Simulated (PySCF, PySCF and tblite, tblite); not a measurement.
# C₆H₇NO: conformers and averaged spectra, part 3 of 3

PySCF and tblite. Atoms count from 0. The steps go on from the part before.

## Step 13: The ensemble: properties at WP04/pcSseg-1 in chloroform

Job settings and geometry (Å):

```
{"job": {"study": "conf", "smiles": "COc1cccnc1", "search": {"seed": 566, "n_embed": 90, "ff_keep": 14, "window": 3.0, "nmax": 7, "temps": [220, 260, 298.15, 340, 380], "t_ref": 298.15, "order": 0.002, "geom": true}, "level": {"nmr": {"xc": "WP04", "basis": "pcSseg-1", "solvent": "chloroform"}, "sp": {"xc": "CAM-B3LYP", "basis": "def2-TZVP", "solvent": "chloroform"}, "j": {"xc": "B3LYP", "basis": {"default": "pcSseg-1", "H": "pcJ-1"}, "nuclei": ["H", "F", "P", "Si", "B"], "top": 4}, "uv": {"xc": "CAM-B3LYP", "basis": "def2-SVPD", "nstates": 8, "ntriplets": 0, "top": 4, "solvent": "chloroform"}}, "kind": "conf"}, "charge": 0, "multiplicity": 1}
C      2.457790     0.456400    -0.131697
O      1.536348     0.033474     0.833110
C      0.245845    -0.096403     0.478179
C     -0.272518     0.156462    -0.793195
C     -1.640453    -0.031917    -0.993811
C     -2.431664    -0.459166     0.066653
N     -1.936531    -0.699452     1.282261
C     -0.642438    -0.524040     1.481553
H      2.509754    -0.244132    -0.984253
H      3.437931     0.488532     0.360942
H      2.217198     1.464458    -0.514782
H      0.363085     0.491312    -1.613962
H     -2.084086     0.154488    -1.974461
H     -3.507508    -0.614565    -0.067213
H     -0.238729    -0.722227     2.481330
```

Log:

```text
conformer  sym    E(xTB)   E(DFT)   G(298.15 K)  weight  dipole/D
    1     Cs      0.000    0.092    0.103   0.4566    2.283
    2     Cs      0.270    0.000    0.000   0.5434    4.555

mean shielding (ppm) by class
class atoms           220 K      260 K   298.15 K      340 K      380 K
  0 C  0            116.101    116.094     116.09    116.086    116.083
  1 O  1            221.147    221.152    221.155    221.158     221.16
  2 C  2             10.907     10.911     10.914     10.917     10.918
  3 C  3             46.813     46.726     46.665     46.613     46.574
  4 C  4             42.767      42.77     42.771     42.773     42.774
  5 C  5             25.514     25.503     25.496     25.489     25.484
  6 N  6            -96.527    -96.534    -96.538    -96.542    -96.545
  7 C  7             30.742     30.824     30.882     30.932     30.969
  8 H  8,9,10        27.783     27.782     27.782     27.781     27.781
  9 H  11            24.513     24.511     24.509     24.507     24.506
 10 H  12            24.436     24.436     24.436     24.436     24.436
 11 H  13            23.461      23.46      23.46      23.46      23.46
 12 H  14            23.457     23.459     23.461     23.462     23.463
```

Run time: 3.7 min. Hardware: 1 thread of Intel Xeon at 2.60GHz, shared host. This counts the runs that the step sums up.

The search (ETKDG and KDG, MMFF94s, GFN2-xTB) embedded 90 structures, kept 2 distinct ones after the force field and 2 after xTB; 2 were carried on (window 3.0 kcal/mol at the search's own energies). Energies: CAM-B3LYP/def2-TZVP in chloroform with D3(BJ).

The conformers at 298 K:

```tsv
no.	group	mirror pair	ΔE xTB	ΔE DFT	ΔG	weight (%)	μ (D)	C0–O1–C2–C3 (°)	A, B, C (GHz)
1	Cs	no	0.00	0.09	0.10	45.7	2.28	180	5.17, 1.61, 1.24
2	Cs	no	0.27	0.00	0.00	54.3	4.55	0	5.25, 1.59, 1.23
```

Energies in kcal/mol. ΔG holds xTB vibrations and rotation, symmetry numbers and mirror pairs.

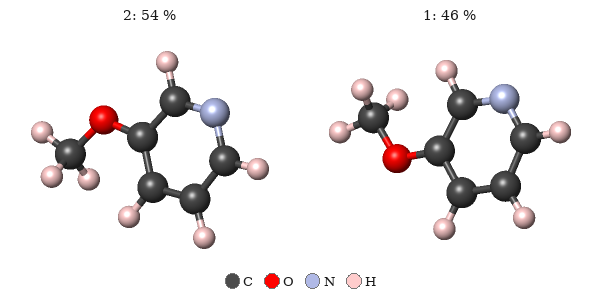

Conformers, most populated first.

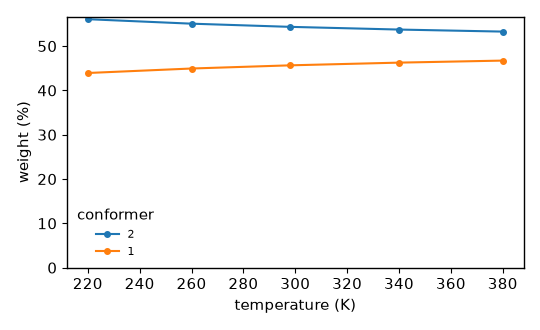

Weights against temperature.

How the weights hang on the way they are made:

```tsv
scheme	2	1	mean μ (D)
DFT free energy	54	46	3.52
DFT energy, symmetry counted	54	46	3.51
DFT energy alone	54	46	3.51
xTB energy, symmetry counted	39	61	3.16
xTB free energy	39	61	3.17
lowest conformer only	100	0	4.55
equal weights	50	50	3.42
conformers found from three starts alone	100	0	4.55
```

Shifts against references run at the same level (15N NH3 249.6, 17O H2O 324.9, 1H TMS 31.55, 13C TMS 173.1 ppm of shielding), by class of atoms, at 298 K:

```tsv
atoms	environment	no. 2	no. 1	average
C2	aromatic carbon bearing oxygen	162.4	162.0	162.2
C5	aromatic CH next to a ring nitrogen	147.1	148.2	147.6
C7	aromatic CH next to a ring nitrogen	145.9	137.8	142.2
C4	aromatic CH	130.4	130.2	130.3
C3	aromatic CH	122.6	131.1	126.5
C0	methyl carbon bonded to O	56.7	57.4	57.0
H13	hydrogen on an aromatic CH next to a ring nitrogen	8.06	8.11	8.09
H14	hydrogen on an aromatic CH next to a ring nitrogen	8.19	7.97	8.09
H12	hydrogen on an aromatic CH	7.11	7.11	7.11
H11	hydrogen on an aromatic CH	6.92	7.17	7.04
H8, H9, H10	hydrogen on a methyl carbon bonded to O	3.74	3.80	3.77
O1	ether oxygen	103.9	103.5	103.7
N6	pyridine-type ring nitrogen	345.9	346.5	346.2
```

Couplings (Hz, B3LYP/pcSseg-1+pcJ-1; one pair named for each class, the eight largest averages at most for each number of bonds), from conformers that hold 100 % of the weight:

```tsv
pair	bonds	no. 2	no. 1	average
H8–H9	2	-11.7	-11.7	-11.7
H11–H12	3	9.3	9.3	9.3
H12–H13	3	5.3	5.0	5.2
H11–H14	4	2.9	2.8	2.9
H13–H14	4	-1.1	-1.2	-1.1
H11–H13	4	0.9	1.1	1.0
```

Effective distances for nuclear Overhauser effects, ⟨r⁻⁶⟩^(−1/6) as a mean over all pairs of two classes, so longer than the nearest pair where a class holds remote atoms (Å): H12···H13 2.50; H11···H12 2.51; H8···H11 2.77; H8···H14 2.82.

Lowest and brightest singlet by conformer (CAM-B3LYP/def2-SVPD in chloroform): no. 2 5.06 and 6.98 eV; no. 1 5.07 and 6.89 eV.

## Step 14: Shieldings, conformer 1: B97-D/pcSseg-1

Job settings and geometry (Å):

```
{"job": {"xc": "B97-D", "basis": "pcSseg-1", "kind": "nmr", "pop": false}, "charge": 0, "multiplicity": 1}
C     -2.562102     0.168253     0.111302
O     -1.416865     0.950364    -0.093190
C     -0.209059     0.368280     0.012963
C      0.911404     1.179277    -0.202388
C      2.172954     0.613391    -0.103860
C      2.279693    -0.745374     0.207389
N      1.221396    -1.517605     0.413687
C      0.006258    -0.983044     0.321166
H     -2.595825    -0.251312     1.132177
H     -2.627701    -0.660500    -0.615794
H     -3.424495     0.832278    -0.028142
H      0.761173     2.233979    -0.442582
H      3.069030     1.216763    -0.266532
H      3.263001    -1.221257     0.291584
H     -0.835304    -1.659410     0.499491
```

Log:

```text
coarse grid: 13008 points
cycle   1  E = -362.3513094606  dE =  1.117e+00  |g| = 6.498e-01  |ddm| = 3.734e+00
cycle   2  E = -362.1648984808  dE =  1.864e-01  |g| = 1.172e+00  |ddm| = 1.869e+00
cycle   3  E = -362.4304137880  dE = -2.655e-01  |g| = 2.129e-01  |ddm| = 1.257e+00
cycle   4  E = -362.4401192414  dE = -9.705e-03  |g| = 5.956e-02  |ddm| = 2.286e-01
cycle   5  E = -362.4407762515  dE = -6.570e-04  |g| = 2.698e-02  |ddm| = 6.768e-02
cycle   6  E = -362.4409318064  dE = -1.556e-04  |g| = 1.264e-02  |ddm| = 3.977e-02
cycle   7  E = -362.4409726354  dE = -4.083e-05  |g| = 4.015e-03  |ddm| = 1.550e-02
cycle   8  E = -362.4409767395  dE = -4.104e-06  |g| = 6.666e-04  |ddm| = 3.962e-03
final grid: 127056 points
cycle   9  E = -362.4993558300  dE = -1.327e-04  |g| = 8.106e-03  |ddm| = 5.338e-02
cycle  10  E = -362.4993470368  dE =  8.793e-06  |g| = 9.643e-03  |ddm| = 1.936e-02
cycle  11  E = -362.4993715088  dE = -2.447e-05  |g| = 1.789e-03  |ddm| = 1.195e-02
cycle  12  E = -362.4993721318  dE = -6.230e-07  |g| = 9.403e-04  |ddm| = 2.552e-03
cycle  13  E = -362.4993723731  dE = -2.414e-07  |g| = 2.259e-04  |ddm| = 1.024e-03
cycle  14  E = -362.4993723824  dE = -9.273e-09  |g| = 8.752e-05  |ddm| = 2.538e-04
cycle  15  E = -362.4993723838  dE = -1.407e-09  |g| = 2.468e-05  |ddm| = 9.577e-05
cycle  16  E = -362.4993723839  dE = -1.452e-10  |g| = 8.453e-06  |ddm| = 2.959e-05
converged SCF energy = -362.4993723839

GIAO shielding tensors (ppm)
atom      isotropic    diamagn.    paramagn.     s11        s22        s33       span
  0 C      123.850     244.758    -120.907     95.470    105.321    170.760     75.291
  1 O      222.613     397.514    -174.901    135.799    250.526    281.513    145.713
  2 C       25.776     258.611    -232.835    -50.181     11.892    115.617    165.798
  3 C       57.342     252.182    -194.840    -28.868     41.283    159.611    188.480
  4 C       56.922     256.444    -199.522    -48.342     55.164    163.944    212.286
  5 C       38.576     252.031    -213.455    -61.174     39.356    137.547    198.721
  6 N      -87.459     330.588    -418.046   -394.144   -159.168    290.936    685.081
  7 C       50.257     255.444    -205.187    -32.919     42.597    141.093    174.012
  8 H       27.699      29.416      -1.718     24.602     25.334     33.160      8.558
  9 H       27.699      29.693      -1.994     24.600     25.353     33.144      8.544
 10 H       27.358      27.603      -0.245     23.331     26.167     32.577      9.246
 11 H       24.447      31.759      -7.311     21.032     24.020     28.291      7.259
 12 H       24.524      30.191      -5.667     21.854     24.081     27.636      5.781
 13 H       23.210      28.732      -5.522     19.601     23.356     26.673      7.072
 14 H       23.413      32.785      -9.372     18.970     22.421     28.847      9.878
```

Run time: 30 s. Hardware: 1 thread of Intel Xeon at 2.60GHz, shared host; peak memory 0.92 GiB.

In short: HOMO -5.70 eV, LUMO -1.55 eV; dipole 1.98 D.

## Step 15: Shieldings, conformer 2: B97-D/pcSseg-1

Job settings and geometry (Å):

```
{"job": {"xc": "B97-D", "basis": "pcSseg-1", "kind": "nmr", "pop": false}, "charge": 0, "multiplicity": 1}
C      2.457790     0.456400    -0.131697
O      1.536348     0.033474     0.833110
C      0.245845    -0.096403     0.478179
C     -0.272518     0.156462    -0.793195
C     -1.640453    -0.031917    -0.993811
C     -2.431664    -0.459166     0.066653
N     -1.936531    -0.699452     1.282261
C     -0.642438    -0.524040     1.481553
H      2.509754    -0.244132    -0.984253
H      3.437931     0.488532     0.360942
H      2.217198     1.464458    -0.514782
H      0.363085     0.491312    -1.613962
H     -2.084086     0.154488    -1.974461
H     -3.507508    -0.614565    -0.067213
H     -0.238729    -0.722227     2.481330
```

Log:

```text
coarse grid: 13008 points
cycle   1  E = -362.3505346507  dE =  1.120e+00  |g| = 6.497e-01  |ddm| = 3.725e+00
cycle   2  E = -362.1638357519  dE =  1.867e-01  |g| = 1.169e+00  |ddm| = 1.929e+00
cycle   3  E = -362.4288868050  dE = -2.651e-01  |g| = 2.235e-01  |ddm| = 1.335e+00
cycle   4  E = -362.4393532156  dE = -1.047e-02  |g| = 6.992e-02  |ddm| = 2.363e-01
cycle   5  E = -362.4402109117  dE = -8.577e-04  |g| = 3.779e-02  |ddm| = 9.441e-02
cycle   6  E = -362.4406070505  dE = -3.961e-04  |g| = 1.069e-02  |ddm| = 4.831e-02
cycle   7  E = -362.4406357470  dE = -2.870e-05  |g| = 3.719e-03  |ddm| = 1.176e-02
cycle   8  E = -362.4406392565  dE = -3.509e-06  |g| = 5.024e-04  |ddm| = 3.560e-03
final grid: 127056 points
cycle   9  E = -362.4992170581  dE = -1.324e-04  |g| = 7.697e-03  |ddm| = 5.813e-02
cycle  10  E = -362.4992103108  dE =  6.747e-06  |g| = 8.954e-03  |ddm| = 1.765e-02
cycle  11  E = -362.4992310685  dE = -2.076e-05  |g| = 1.488e-03  |ddm| = 1.076e-02
cycle  12  E = -362.4992314275  dE = -3.590e-07  |g| = 7.562e-04  |ddm| = 1.692e-03
cycle  13  E = -362.4992315432  dE = -1.157e-07  |g| = 1.670e-04  |ddm| = 8.178e-04
cycle  14  E = -362.4992315478  dE = -4.609e-09  |g| = 1.066e-04  |ddm| = 2.771e-04
cycle  15  E = -362.4992315512  dE = -3.335e-09  |g| = 8.746e-06  |ddm| = 1.105e-04
cycle  16  E = -362.4992315512  dE = -8.185e-12  |g| = 6.711e-06  |ddm| = 1.249e-05
converged SCF energy = -362.4992315512

GIAO shielding tensors (ppm)
atom      isotropic    diamagn.    paramagn.     s11        s22        s33       span
  0 C      124.765     245.351    -120.586     96.981    106.347    170.966     73.984
  1 O      222.305     397.222    -174.917    118.274    259.515    289.125    170.850
  2 C       25.320     259.068    -233.748    -52.367     14.362    113.966    166.333
  3 C       68.194     258.065    -189.871    -18.946     47.472    176.056    195.002
  4 C       56.999     256.303    -199.304    -49.128     55.281    164.844    213.972
  5 C       39.453     252.002    -212.549    -59.462     40.306    137.514    196.976
  6 N      -87.182     330.119    -417.301   -387.170   -159.387    285.010    672.181
  7 C       40.067     250.819    -210.752    -44.218     38.458    125.962    170.180
  8 H       27.856      30.031      -2.175     24.605     25.646     33.318      8.713
  9 H       27.329      27.687      -0.358     23.248     26.154     32.585      9.337
 10 H       27.854      30.034      -2.179     24.619     25.609     33.335      8.716
 11 H       24.855      34.227      -9.371     21.015     23.966     29.585      8.570
 12 H       24.532      31.198      -6.665     21.828     23.844     27.925      6.098
 13 H       23.252      28.520      -5.269     19.645     23.301     26.809      7.164
 14 H       23.083      30.283      -7.199     19.118     22.222     27.910      8.792
```

Run time: 30 s. Hardware: 1 thread of Intel Xeon at 2.60GHz, shared host; peak memory 0.92 GiB.

Key values: HOMO -5.66 eV, LUMO -1.52 eV; dipole 3.68 D.

## Step 16: The ensemble: properties at B97-D/pcSseg-1

Job settings and geometry (Å):

```
{"job": {"study": "conf", "smiles": "COc1cccnc1", "search": {"seed": 566, "n_embed": 90, "ff_keep": 14, "window": 3.0, "nmax": 7, "temps": [220, 260, 298.15, 340, 380], "t_ref": 298.15, "order": 0.002, "geom": true}, "level": {"nmr": {"xc": "B97-D", "basis": "pcSseg-1"}, "change": "B97-D/pcSseg-1", "top": 4}, "kind": "conf"}, "charge": 0, "multiplicity": 1}
C     -2.562102     0.168253     0.111302
O     -1.416865     0.950364    -0.093190
C     -0.209059     0.368280     0.012963
C      0.911404     1.179277    -0.202388
C      2.172954     0.613391    -0.103860
C      2.279693    -0.745374     0.207389
N      1.221396    -1.517605     0.413687
C      0.006258    -0.983044     0.321166
H     -2.595825    -0.251312     1.132177
H     -2.627701    -0.660500    -0.615794
H     -3.424495     0.832278    -0.028142
H      0.761173     2.233979    -0.442582
H      3.069030     1.216763    -0.266532
H      3.263001    -1.221257     0.291584
H     -0.835304    -1.659410     0.499491
```

Log:

```text
conformer  sym    E(xTB)   E(DFT)   G(298.15 K)  weight  dipole/D
    1     Cs      0.000    0.000    0.000   0.5297    1.977
    2     Cs      0.270    0.081    0.070   0.4703    3.681

mean shielding (ppm) by class
class atoms           220 K      260 K   298.15 K      340 K      380 K
  0 C  0            124.273    124.277     124.28    124.283    124.285
  1 O  1            222.471    222.469    222.468    222.467    222.466
  2 C  2             25.565     25.563     25.562      25.56     25.559
  3 C  3             62.354     62.408     62.446     62.477       62.5
  4 C  4             56.958     56.958     56.958     56.959     56.959
  5 C  5             38.981     38.986     38.989     38.991     38.993
  6 N  6            -87.331     -87.33    -87.329    -87.328    -87.327
  7 C  7             45.551       45.5     45.464     45.435     45.413
  8 H  8,9,10        27.629     27.629      27.63      27.63      27.63
  9 H  11            24.636     24.638     24.639      24.64     24.641
 10 H  12            24.528     24.528     24.528     24.528     24.528
 11 H  13            23.229     23.229      23.23      23.23      23.23
 12 H  14            23.261     23.259     23.258     23.257     23.256
```

Wall time 60 s (1 thread of Intel Xeon at 2.60GHz, shared host). This counts the runs that the step sums up.

Against the first level, at 298 K (shifts, ppm; largest changes first):

```tsv
atoms	WP04/pcSseg-1 in chloroform	B97-D/pcSseg-1	change
C3	126.5	116.7	-9.7
C2	162.2	153.6	-8.6
C7	142.2	133.7	-8.5
C4	130.3	122.2	-8.1
C5	147.6	140.2	-7.4
O1	103.7	107.9	+4.2
C0	57.0	54.9	-2.1
N6	346.2	348.2	+2.0
H11	7.04	6.77	-0.27
H12	7.11	6.88	-0.23
```

Weights: from CAM-B3LYP/def2-TZVP in chloroform energies 1: 46 %, 2: 54 %; from B97-D/pcSseg-1 energies 1: 53 %, 2: 47 % (with a dispersion term where the level has one and the same thermal terms, so they don't follow from the SCF energies alone). Times: 3.7 min and 60 s.

## Step 17: Results

This closing draws on all 3 parts.

| quantity | value |
| --- | --- |
| conformers | 2; the first in weight is no. 2 (Cs), 54 % at 298 K |
| root-mean-square dipole | 3.69 D |
| averaged 13C shifts (WP04/pcSseg-1 in chloroform) | 162.2, 147.6, 142.2, 130.3, 126.5, 57.0 ppm |
| averaged 1H shifts (WP04/pcSseg-1 in chloroform) | 8.09, 8.09, 7.11, 7.04, 3.77 ppm |

In words: At 298 K conformer 2 holds 54 % of the ensemble (56 % at 220 K, 53 % at 380 K). Among conformers over 5 %, C3 differs by 8.5 ppm, while the average moves by 0.2 ppm from 220 to 380 K. Going from WP04/pcSseg-1 in chloroform to B97-D/pcSseg-1 moves C3 most, by 9.7 ppm; the energies behind the two averages rank different conformers first.
